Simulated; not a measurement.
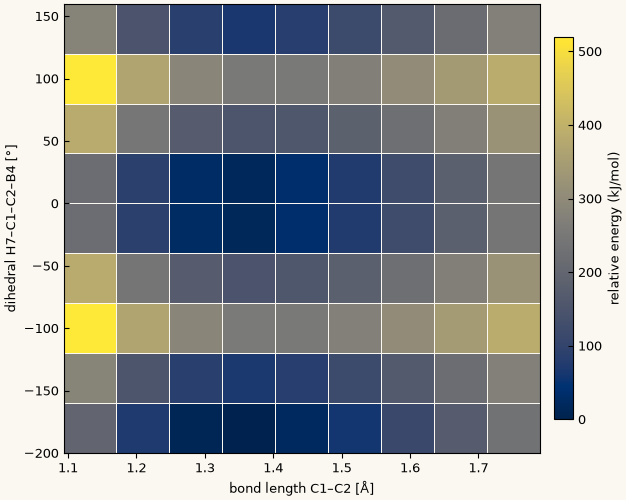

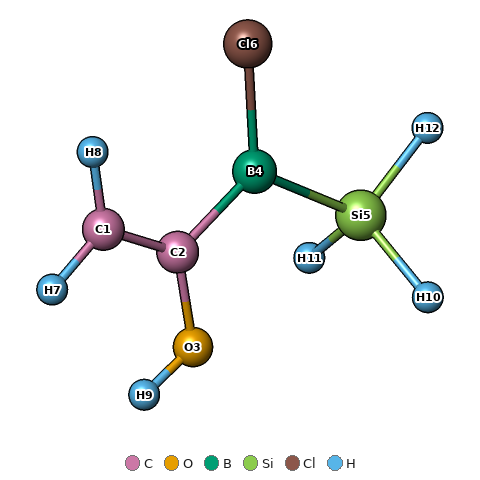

Energy landscape of C₂H₆BClOSi, SMILES C=C(O)B([SiH3])Cl. The first coordinate is: bond length C1–C2; the second: dihedral H7–C1–C2–B4. Nothing is relaxed (all other coordinates rigid). The scan uses a 9 × 9 grid. Points are written as (first, second). Energies: kJ/mol, counted from the lowest grid point. The dihedral twists a double bond; near 90° a spin-restricted reference is unreliable. Method: RKS PBE0-D4/def2-SVP.

Drawn: one coloured cell a grid point. The second picture is the structure at the lowest point.

> Describe this landscape.

The lowest grid point is at (1.364 Å, −180°). Some other grid points that lie below all their computed neighbours, which need not make them true minima: (1.364 Å, −20°) (16 kJ/mol higher). The highest grid point, (1.132 Å, −100°), lies 519 kJ/mol above the lowest.

Grid values (kJ/mol):

| dihedral H7–C1–C2–B4 ↓, bond length C1–C2 → | 1.132 | 1.209 | 1.287 | 1.364 | 1.442 | 1.519 | 1.597 | 1.674 | 1.751 |
| --- | --- | --- | --- | --- | --- | --- | --- | --- | --- |
| 140 | 282 | 147 | 83 | 67 | 82 | 116 | 163 | 217 | 273 |
| 100 | 517 | 367 | 286 | 253 | 252 | 271 | 303 | 342 | 386 |
| 60 | 385 | 244 | 172 | 148 | 156 | 183 | 224 | 271 | 322 |
| 20 | 219 | 89 | 29 | 16 | 35 | 74 | 125 | 182 | 242 |
| −20 | 219 | 88 | 28 | 16 | 35 | 74 | 125 | 181 | 241 |
| −60 | 384 | 242 | 170 | 147 | 155 | 182 | 223 | 270 | 321 |
| −100 | 519 | 369 | 288 | 255 | 253 | 272 | 304 | 343 | 386 |
| −140 | 283 | 148 | 84 | 68 | 82 | 117 | 164 | 217 | 273 |
| −180 | 198 | 69 | 11 | 0 | 21 | 60 | 113 | 171 | 232 |

The input of one point:

```yaml
crystal:
  periodic: [false, false, false]
  atoms:
    - { symbol: C, position_ang: [-1.06775, 1.493363, 1.234829] }
    - { symbol: C, position_ang: [-0.179124, 0.751479, 0.513408] }
    - { symbol: O, position_ang: [-0.491047, -0.415247, -0.106631] }
    - { symbol: B, position_ang: [1.316083, 1.157402, 0.308917] }
    - { symbol: Si, position_ang: [2.53044, -0.029629, -0.797478] }
    - { symbol: Cl, position_ang: [1.921212, 2.634975, 1.037744] }
    - { symbol: H, position_ang: [-2.098232, 1.151048, 1.337591] }
    - { symbol: H, position_ang: [-0.78985, 2.433628, 1.72478] }
    - { symbol: H, position_ang: [-1.419597, -0.632683, 0.040121] }
    - { symbol: H, position_ang: [2.598837, -1.399645, -0.197118] }
    - { symbol: H, position_ang: [1.991594, -0.161401, -2.188362] }
    - { symbol: H, position_ang: [3.920405, 0.516978, -0.881643] }
basis:
  gaussian: { orbitals: def2-SVP }
hamiltonian:
  xc: pbe0
  dispersion: d4
output:
  forces: true
```

Each point was launched as `dft run input.yaml --threads 1 --pin off --max-ram 2560MiB --backend cpu --events-out ev --progress --plain --runs-dir out`. Time for the 81 points that were run: 12 min on 1 thread of Arm Neoverse V1, on a shared host.
